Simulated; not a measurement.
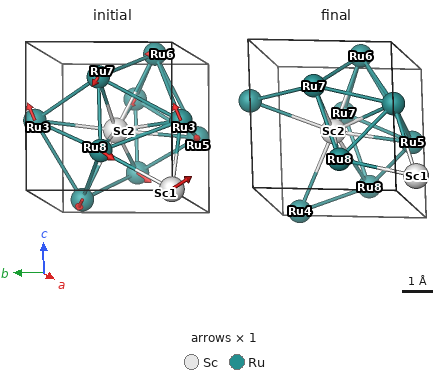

The structure of crystalline ScRu3 (a generated structure, set up in P1) (coarse preliminary run) before (left) and after (right) a relaxation, at one scale. The red arrows give the displacements (the part carried along by the change of the cell is left out), at their true length.

The picture is a ball-and-stick view of the cell of the calculation, seen from a free direction.

Computed with DFT PBE, scalar-relativistic, plane waves, PAW. Set-up: plane-wave cutoff 420 eV; k-point mesh 4 × 4 × 4; occupations gaussian; smearing width 0.2 eV; no spin polarisation; cell and atoms relaxed; force threshold 0.025 eV/Å; at most 60 steps.

**Summarise the run.**

The run was cut off at its time limit before the relaxation converged, so the last structure is only a point on the way. Sc1 moves most relative to the cell: 0.88 Å roughly along [1 −1 1]. Largest moves by element: Sc 0.88 Å, Ru 0.69 Å. Cell: a 5.053 → 5.020 Å (−0.6 %), b 5.035 → 5.002 Å (−0.7 %), c 5.013 → 5.003 Å (−0.2 %), α 87.8° → 85.3°, β 90.9° → 94.8°, γ 90.3° → 85.4°. Volume −2.5 %. Among the contacts that change: Sc1–Sc2 4.132 → 2.832 Å, Ru3–Ru8 3.042 → 4.250 Å, Ru3–Ru4 3.197 → 4.268 Å, Ru4–Ru8 3.191 → 4.258 Å. New bonds form, among them: Sc1–Sc2 (4.13 → 2.83 Å). Bonds break, among them: Sc1–Ru7 (2.74 → 3.80 Å). The space group stays P1 (No. 1). Over 13 accepted moves (14 points after the start) the energy falls by 1.510 eV per cell of the calculation. The largest force component goes from 1.2 to 0.29 eV/Å. Pressure: −2.72 GPa at the start and 0.37 GPa at the end. The line search rejected the trial step at point 5 of the run. The run took 9.8 min on 1 thread of Arm Neoverse V1 (shared host), peak memory 0.53 GiB.
